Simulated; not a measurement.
**Single-point calculation of GeHCl2**

The run: single-point calculation of GeHCl2, multiplicity 2. Method and program: r2SCAN/def2-SVP, UKS.

The geometry was optimised with wB97X-V/def2-SVP.

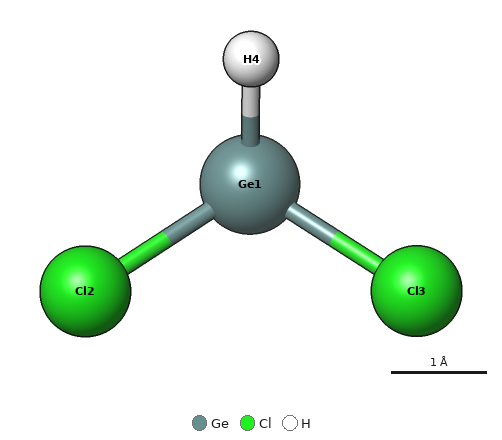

Figure 1. The structure (ball-and-stick view, seen on its broad side; atoms are numbered from 1 in the order of the input). Sticks mark near contacts.

Input
```yaml
crystal:
  periodic: [false, false, false]
  atoms:
    - {symbol: Ge, position_ang: [0.065140, 0.082099, 0.047861]}
    - {symbol: Cl, position_ang: [1.143092, -1.770817, -0.184670]}
    - {symbol: Cl, position_ang: [-1.093547, 0.405414, -1.741626]}
    - {symbol: H, position_ang: [1.113114, 1.222604, 0.136535]}
basis:
  gaussian:
    orbitals: def2-SVP
magnetization:
  spin_polarized: true
  initial_magnetization: 1
hamiltonian:
  xc: {name: r2SCAN}
```

Run on 1 thread of AMD EPYC (Zen 5), 32 GiB of memory available, shared host.

Launched with:
```bash
dft run in.yaml --threads 1 --pin off --max-ram 3480MiB --events-out events.jsonl --progress --plain --runs-dir runs
```

Output
```
Functional definition: r2SCAN
  name "r2SCAN"
  parameter k0 = 0.174
  parameter k1 = 0.065
  parameter a1 = 4.9479
  exchange = r2scan_x(k0 = k0, k1 = k1, a1 = a1)
  correlation = r2scan_c
799 factors; their error is unknown
mean field evaluation 1: about -81563.9722 eV, gradient 1.3e1 eV
mean field evaluation 2: about -81563.5842 eV, gradient 1.7e1 eV
mean field evaluation 4: about -81564.5370 eV, gradient 5.6e-1 eV
mean field evaluation 8: about -81564.4805 eV, gradient 2.1e-2 eV
mean field evaluation 16: about -81564.4805 eV, gradient 2.9e-5 eV
mean field -81564.48046072 eV, -2997.4393705409 hartree, gradient 2.9e-5 eV, S^2 0.753282; 0 other end points of the search recorded, 0 dependent functions left out
reference -81564.48046857 eV, -2997.4393708293 hartree; 34, 33 occupied and 39, 40 virtual orbitals, 799 factors
Total energy: -81564.48046857 eV, -2997.4393708293 hartree
```

Summary

```csv
quantity,value
outcome,converged
total energy,−2997.439371 hartree
basis functions,73
⟨S²⟩,0.753
SCF solution under orbital rotations,stable
wall time,1.8 s
peak memory,0.18 GiB
```
